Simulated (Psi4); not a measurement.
**Run report: CuH2OF, single-point calculation**

CuH2OF, SMILES [OH2+][Cu-][F], computed with SCS(N)-MP2/6-31G**, RHF (Psi4 1.11).

The geometry comes from this level: PBE0-D4/def2-TZVP.

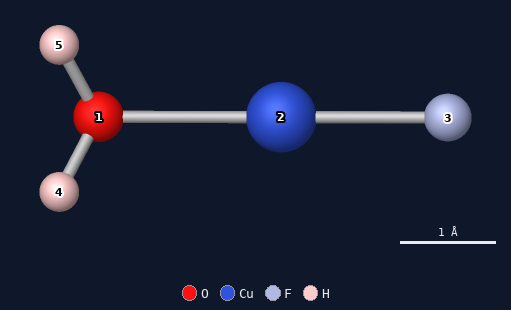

The structure as given in the input (ball-and-stick view, seen on its broad side; atoms are numbered from 1 in the order of the input). Sticks mark near contacts.

Results in brief:

```csv
quantity,value
outcome,converged
total energy,−1814.511218 hartree
SCF energy,−1814.127241 hartree
MP2 energy,−1814.837038 hartree
correlation energy,−0.383977 hartree
basis functions,79
HOMO of the SCF reference,−8.88 eV
LUMO of the SCF reference,2.03 eV
hardware,"1 thread of Intel Xeon (Granite Rapids), 16 GiB of memory available, shared host"
wall time,3.3 s
peak memory,0.36 GiB
```

Notes:

Settings chosen away from the usual ones: ints_tolerance set to 1e-07. These settings are looser than, or depart from, a standard set-up, so the numbers are not reference values for this system.

Input (input.in):
```
memory 1.6 GB

molecule mol {
  0 1
  O     -0.782600     0.255300    -0.512100
  Cu     0.739500    -0.565800     0.333300
  F      2.126600    -1.315400     1.103300
  H     -1.468100     0.540600     0.100800
  H     -0.565500     1.011500    -1.066900
  no_reorient
  no_com
}

set scf_type df
set freeze_core true
set ints_tolerance 1e-07

energy("scs(n)-mp2/6-31G**")
```

Launched with:
```bash
psi4 input.in input.out -n 1
```

Output:
```
Psi4 1.11 release

   => Loading Basis Set <=

    Name: 6-31G**
    Role: ORBITAL
    Keyword: BASIS

         ---------------------------------------------------------
                                   SCF
                              RHF Reference
                        1 Threads,   1525 MiB Core
         ---------------------------------------------------------

  ==> Geometry <==

    Molecular point group: c1
    Full point group: C1

    Geometry (in Angstrom), charge = 0, multiplicity = 1:

       Center              X                  Y                   Z               Mass
    ------------   -----------------  -----------------  -----------------  -----------------
         O           -0.782600000000     0.255300000000    -0.512100000000    15.994914619570
         CU           0.739500000000    -0.565800000000     0.333300000000    62.929597720000
         F            2.126600000000    -1.315400000000     1.103300000000    18.998403162730
         H           -1.468100000000     0.540600000000     0.100800000000     1.007825032230
         H           -0.565500000000     1.011500000000    -1.066900000000     1.007825032230

  Running in c1 symmetry.

  Rotational constants: A =      5.68973  B =      0.07603  C =      0.07584 [cm^-1]
  Rotational constants: A = 170573.82004  B =   2279.36018  C =   2273.66651 [MHz]
  Nuclear repulsion =  176.639358635737295

  Charge       = 0
  Multiplicity = 1
  Electrons    = 48
  Nalpha       = 24
  Nbeta        = 24

  ==> Algorithm <==

  SCF Algorithm Type is DF.
  DIIS enabled.
  MOM disabled.
  Fractional occupation disabled.
  Guess Type is SAD.
  Energy threshold   = 1.00e-08
  Density threshold  = 1.00e-08
  Integral threshold = 1.00e-07

  ==> Primary Basis <==

  Basis Set: 6-31G**
    Blend: 6-31G**
    Number of shells: 30
    Number of basis functions: 79
    Number of Cartesian functions: 79
    Spherical Harmonics?: false
    Max angular momentum: 3

   => Loading Basis Set <=

    Name: (6-31G** AUX)
    Role: JKFIT
    Keyword: DF_BASIS_SCF

  ==> Integral Setup <==

  DFHelper Memory: AOs need 0.032 GiB; user supplied 1.118 GiB.
  SCF_SUBTYPE=INCORE selected. In-core MEM_DF algorithm will be used.
  Using in-core AOs.

  ==> MemDFJK: Density-Fitted J/K Matrices <==

    J tasked:                   Yes
    K tasked:                   Yes
    wK tasked:                   No
    Memory [MiB]:              1144
    Algorithm:                 Core
    Schwarz Cutoff:           1E-07
    Mask sparsity (%):       7.2424
    Fitting Condition:        1E-10

   => Auxiliary Basis Set <=

  Basis Set: (6-31G** AUX)
    Blend: CC-PVDZ-JKFIT + DEF2-UNIVERSAL-JKFIT
    Number of shells: 124
    Number of basis functions: 589
    Number of Cartesian functions: 589
    Spherical Harmonics?: false
    Max angular momentum: 6

  Minimum eigenvalue in the overlap matrix is 1.1951458346E-03.
  Reciprocal condition number of the overlap matrix is 2.1103181658E-04.
    Using symmetric orthogonalization.

  ==> Pre-Iterations <==

  SCF Guess: Superposition of Atomic Densities via on-the-fly atomic UHF (no occupation information).

   -------------------------
    Irrep   Nso     Nmo
   -------------------------
     A         79      79
   -------------------------
    Total      79      79
   -------------------------

  ==> Iterations <==

                           Total Energy        Delta E     RMS |[F,P]|

   @DF-RHF iter SAD: -1810.40417406899428   -1.81040e+03   0.00000e+00
   @DF-RHF iter   1: -1811.90235382130959   -1.49818e+00   4.07656e-02 ADIIS/DIIS
   @DF-RHF iter   2: -1777.31740798652640    3.45849e+01   8.41428e-02 ADIIS/DIIS
   @DF-RHF iter   3: -1813.98788165556311   -3.66705e+01   1.04693e-02 ADIIS/DIIS
   @DF-RHF iter   4: -1814.11365311639202   -1.25771e-01   2.15750e-03 ADIIS/DIIS
   @DF-RHF iter   5: -1814.12464974895192   -1.09966e-02   4.36605e-04 ADIIS/DIIS
   @DF-RHF iter   6: -1814.12645597149913   -1.80622e-03   3.15659e-04 ADIIS/DIIS
   @DF-RHF iter   7: -1814.12692254465128   -4.66573e-04   2.88000e-04 ADIIS/DIIS
   @DF-RHF iter   8: -1814.12717981398418   -2.57269e-04   1.37796e-04 ADIIS/DIIS
   @DF-RHF iter   9: -1814.12723955802039   -5.97440e-05   2.04689e-05 DIIS
   @DF-RHF iter  10: -1814.12724046073163   -9.02711e-07   7.84576e-06 DIIS
   @DF-RHF iter  11: -1814.12724066954115   -2.08810e-07   4.00884e-06 DIIS
   @DF-RHF iter  12: -1814.12724073317463   -6.36335e-08   5.46685e-07 DIIS
   @DF-RHF iter  13: -1814.12724073593586   -2.76123e-09   2.08607e-07 DIIS
   @DF-RHF iter  14: -1814.12724073628169   -3.45835e-10   8.83725e-08 DIIS
   @DF-RHF iter  15: -1814.12724073644017   -1.58479e-10   4.51209e-08 DIIS
   @DF-RHF iter  16: -1814.12724073648428   -4.41105e-11   1.11746e-08 DIIS
   @DF-RHF iter  17: -1814.12724073648633   -2.04636e-12   1.68896e-09 DIIS
  Energy and wave function converged.

  ==> Post-Iterations <==

    Orbital Energies [Eh]
    ---------------------

    Doubly Occupied:

       1A   -328.764729     2A    -40.821291     3A    -35.622672
       4A    -35.620916     5A    -35.620530     6A    -26.105884
       7A    -20.678387     8A     -5.000648     9A     -3.317995
      10A     -3.308312    11A     -3.307713    12A     -1.454664
      13A     -1.363578    14A     -0.819595    15A     -0.707206
      16A     -0.626491    17A     -0.506725    18A     -0.504909
      19A     -0.494432    20A     -0.460948    21A     -0.460893
      22A     -0.424634    23A     -0.423260    24A     -0.326353

    Virtual:

      25A      0.074430    26A      0.103885    27A      0.112501
      28A      0.170041    29A      0.242508    30A      0.263953
      31A      0.380236    32A      0.381256    33A      0.389134
      34A      0.622361    35A      0.951627    36A      1.017613
      37A      1.100906    38A      1.218449    39A      1.268262
      40A      1.422273    41A      1.461009    42A      1.525352
      43A      1.635436    44A      1.656579    45A      1.658457
      46A      1.699480    47A      1.727594    48A      1.741465
      49A      1.748405    50A      2.019297    51A      2.119270
      52A      2.121839    53A      2.202648    54A      2.266169
      55A      2.266183    56A      2.403683    57A      2.428035
      58A      2.483899    59A      2.491105    60A      2.641704
      61A      2.647167    62A      2.678213    63A      2.700426
      64A      2.768479    65A      2.768509    66A      2.788617
      67A      2.810909    68A      2.900720    69A      2.973855
      70A      3.167271    71A      3.235585    72A      3.304061
      73A      3.400606    74A      3.684253    75A      3.829077
      76A      4.025836    77A      4.217564    78A      4.635127
      79A     40.624819

    Final Occupation by Irrep:
              A
    DOCC [    24 ]
    NA   [    24 ]
    NB   [    24 ]

  @DF-RHF Final Energy: -1814.12724073648633

   => Energetics <=

    Nuclear Repulsion Energy =            176.6393586357372953
    One-Electron Energy =               -2888.0476732849624568
    Two-Electron Energy =                 897.2810739127389752
    Total Energy =                      -1814.1272407364863284

Computation Completed

Properties will be evaluated at   0.000000,   0.000000,   0.000000 [a0]

Properties computed using the SCF density matrix

 Multipole Moments:

 ------------------------------------------------------------------------------------
     Multipole            Electronic (a.u.)      Nuclear  (a.u.)        Total (a.u.)
 ------------------------------------------------------------------------------------

 L = 1.  Multiply by 2.5417464519 to convert [e a0] to [Debye]
 Dipole X            :        -63.5233541           61.0202015           -2.5031527
 Dipole Y            :         48.5151255          -46.5860954            1.9290301
 Dipole Z            :        -28.6193887           27.4624449           -1.1569438
 Magnitude           :                                                    3.3653305

 ------------------------------------------------------------------------------------

	total time  =          1 seconds =       0.02 minutes
 MINTS: Wrapper to libmints.

   Calculation information:
      Number of threads:                 1
      Number of atoms:                   5
      Number of AO shells:              30
      Number of SO shells:              30
      Number of primitives:             83
      Number of atomic orbitals:        79
      Number of basis functions:        79

      Number of irreps:                  1
      Integral cutoff                 1.00e-07
      Number of functions per irrep: [  79 ]

 OEINTS: Overlap, kinetic, potential, dipole, and quadrupole integrals
         stored in file 35.

      Computing two-electron integrals...done
      Computed 3282093 non-zero two-electron integrals.
        Stored in file 33.

  Module OCC Options:
  ----------------------------------------------------------------------------
  ACTIVE                        => (empty)
  BASIS_RELATIVISTIC            => (empty)
  BENCH                         => (empty)
  CACHELEVEL                    => (empty)
  CCL_ENERGY                    => (empty)
  CC_MAXITER                    => (empty)
  CC_TYPE                       => (empty)
  CEPA_OS_SCALE                 => (empty)
  CEPA_SOS_SCALE                => (empty)
  CEPA_SS_SCALE                 => (empty)
  CEPA_TYPE                     => (empty)
  CI_TYPE                       => (empty)
  CUBEPROP_BASIS_FUNCTIONS      => (empty)
  CUBEPROP_FILEPATH             => (empty)
  CUBEPROP_ISOCONTOUR_THRESHOLD => (empty)
  CUBEPROP_ORBITALS             => (empty)
  CUBEPROP_TASKS                => (empty)
  CUBIC_BASIS_TOLERANCE         => (empty)
  CUBIC_BLOCK_MAX_POINTS        => (empty)
  CUBIC_GRID_OVERAGE            => (empty)
  CUBIC_GRID_SPACING            => (empty)
  CUTOFF                        => (empty)
  DDX                           => (empty)
  DEBUG                         => (empty)
  DERTYPE                       => (empty)
  DF_BASIS_CC                   => (empty)
  DIE_IF_NOT_CONVERGED          => (empty)
  DIIS_MAX_VECS                 => (empty)
  DIIS_MIN_VECS                 => (empty)
  DKH_ORDER                     => (empty)
  DOCC                          => (empty)
  DO_DIIS                       => (empty)
  DO_LEVEL_SHIFT                => (empty)
  DO_SCS                        => (empty)
  DO_SOS                        => (empty)
  E3_SCALE                      => (empty)
  EA_POLES                      => (empty)
  EKT_EA                        => (empty)
  EKT_IP                        => (empty)
  EP_EA_POLES                   => (empty)
  EP_IP_POLES                   => (empty)
  EP_MAXITER                    => (empty)
  EXTERNAL_POTENTIAL_SYMMETRY   => (empty)
  E_CONVERGENCE                 => 1e-06           !
  FREEZE_CORE                   => TRUE            !
  FREEZE_CORE_POLICY            => (empty)
  FROZEN_DOCC                   => (empty)
  FROZEN_UOCC                   => (empty)
  INTEGRAL_PACKAGE              => (empty)
  IP_POLES                      => (empty)
  LEVEL_SHIFT                   => (empty)
  LITERAL_CFOUR                 => (empty)
  LS_THC_BASIS_TOLERANCE        => (empty)
  LS_THC_DF                     => (empty)
  LS_THC_PRUNING_SCHEME         => (empty)
  LS_THC_RADIAL_POINTS          => (empty)
  LS_THC_SPHERICAL_POINTS       => (empty)
  LS_THC_S_EPSILON              => (empty)
  LS_THC_WEIGHTS_TOLERANCE      => (empty)
  MAT_NUM_COLUMN_PRINT          => (empty)
  MAX_MOGRAD_CONVERGENCE        => (empty)
  MAX_RADIAL_MOMENT             => (empty)
  MBIS_D_CONVERGENCE            => (empty)
  MBIS_MAXITER                  => (empty)
  MBIS_PRUNING_SCHEME           => (empty)
  MBIS_RADIAL_POINTS            => (empty)
  MBIS_SPHERICAL_POINTS         => (empty)
  MOGRAD_DAMPING                => (empty)
  MOLDEN_WITH_VIRTUAL           => (empty)
  MO_MAXITER                    => (empty)
  MO_READ                       => (empty)
  MO_STEP_MAX                   => (empty)
  MO_WRITE                      => (empty)
  MP2_OS_SCALE                  => (empty)
  MP2_SOS_SCALE                 => (empty)
  MP2_SOS_SCALE2                => (empty)
  MP2_SS_SCALE                  => (empty)
  MP2_TYPE                      => (empty)
  MP_TYPE                       => (empty)
  NAT_ORBS                      => (empty)
  NUM_FROZEN_DOCC               => (empty)
  NUM_FROZEN_UOCC               => (empty)
  NUM_GPUS                      => (empty)
  OCC_ORBS_PRINT                => (empty)
  OEPROP                        => (empty)
  OPT_METHOD                    => (empty)
  ORBITAL_OPTIMIZER_PACKAGE     => (empty)
  ORB_OPT                       => FALSE           !
  ORB_RESP_SOLVER               => (empty)
  ORTH_TYPE                     => (empty)
  OS_SCALE                      => (empty)
  PARENT_SYMMETRY               => (empty)
  PCG_BETA_TYPE                 => (empty)
  PCG_CONVERGENCE               => (empty)
  PCG_MAXITER                   => (empty)
  PCM                           => (empty)
  PE                            => (empty)
  PRINT                         => (empty)
  PRINT_NOONS                   => (empty)
  PROPERTIES                    => (empty)
  PROPERTIES_ORIGIN             => (empty)
  PUREAM                        => (empty)
  QC_MODULE                     => (empty)
  RAS1                          => (empty)
  RAS2                          => (empty)
  RAS3                          => (empty)
  RAS4                          => (empty)
  RELATIVISTIC                  => (empty)
  RELAXED                       => (empty)
  REMP_A                        => (empty)
  RESTRICTED_DOCC               => (empty)
  RESTRICTED_UOCC               => (empty)
  RMS_MOGRAD_CONVERGENCE        => (empty)
  R_CONVERGENCE                 => (empty)
  SCF_TYPE                      => DF              !
  SCREENING                     => (empty)
  SCS_TYPE                      => (empty)
  SOCC                          => (empty)
  SOS_TYPE                      => (empty)
  SPIN_SCALE_TYPE               => SCSN            !
  SS_SCALE                      => (empty)
  SYMMETRIZE                    => (empty)
  TPDM_ABCD_TYPE                => (empty)
  WFN                           => (empty)
  WFN_TYPE                      => OMP2            !
  WRITER_FILE_LABEL             => (empty)
  ZORA_BASIS_TOLERANCE          => (empty)
  ZORA_NR_DEBUG                 => (empty)
  ZORA_PRUNING_SCHEME           => (empty)
  ZORA_RADIAL_POINTS            => (empty)
  ZORA_SPHERICAL_POINTS         => (empty)

 ==============================================================================
 ==============================================================================
 ==============================================================================

                             MP2

 ==============================================================================
 ==============================================================================
 ==============================================================================

	MO spaces per irreps...

	IRREP   FC    OCC   VIR  FV
	==============================
	   A    11    13    55    0
	==============================

	Memory is   1600 MB
	Cost of iabc is     24 MB
	Cost of abcd is     64 MB
	Switching to the incore algorithm for iabc..
	Switching to the incore algorithm for abcd..

	Computing MP2 energy using SCF MOs (Canonical MP2)...
	==============================================================================
	Nuclear Repulsion Energy (a.u.)    :   176.63935863573730
	SCF Energy (a.u.)                  : -1814.12724073648633
	REF Energy (a.u.)                  : -1814.12724073648633
	Alpha-Alpha Contribution (a.u.)    :    -0.10908445366812
	Alpha-Beta Contribution (a.u.)     :    -0.49162796193317
	Beta-Beta Contribution (a.u.)      :    -0.10908445366812
	Scaled_SS Correlation Energy (a.u.):    -0.07272296911208
	Scaled_OS Correlation Energy (a.u.):    -0.58995355431980
	SCS-MP2 Total Energy (a.u.)        : -1814.78991725991818
	SOS-MP2 Total Energy (a.u.)        : -1814.71719429080622
	SCSN-MP2 Total Energy (a.u.)       : -1814.51121801339832
	SCS-MP2-VDW Total Energy (a.u.)    : -1814.86560898142875
	SOS-PI-MP2 Total Energy (a.u.)     : -1814.81551988319279
	MP2 Correlation Energy (a.u.)      :    -0.70979686926941
	MP2 Total Energy (a.u.)            : -1814.83703760575577
	==============================================================================

	total time  =          0 seconds =       0.00 minutes

    Psi4 run time: 0:00:02.19
```

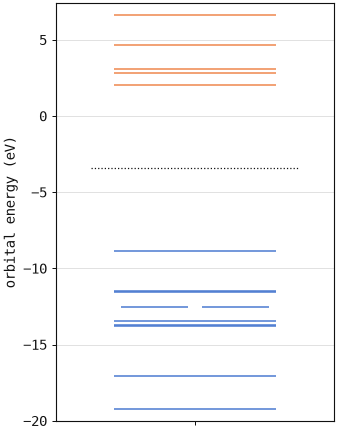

Orbital energies near the frontier (SCF reference); the dotted line parts filled from empty levels, and levels within 0.02 eV of each other stand side by side. Highest filled −8.88 eV, lowest empty 2.03 eV, 10.91 eV apart.
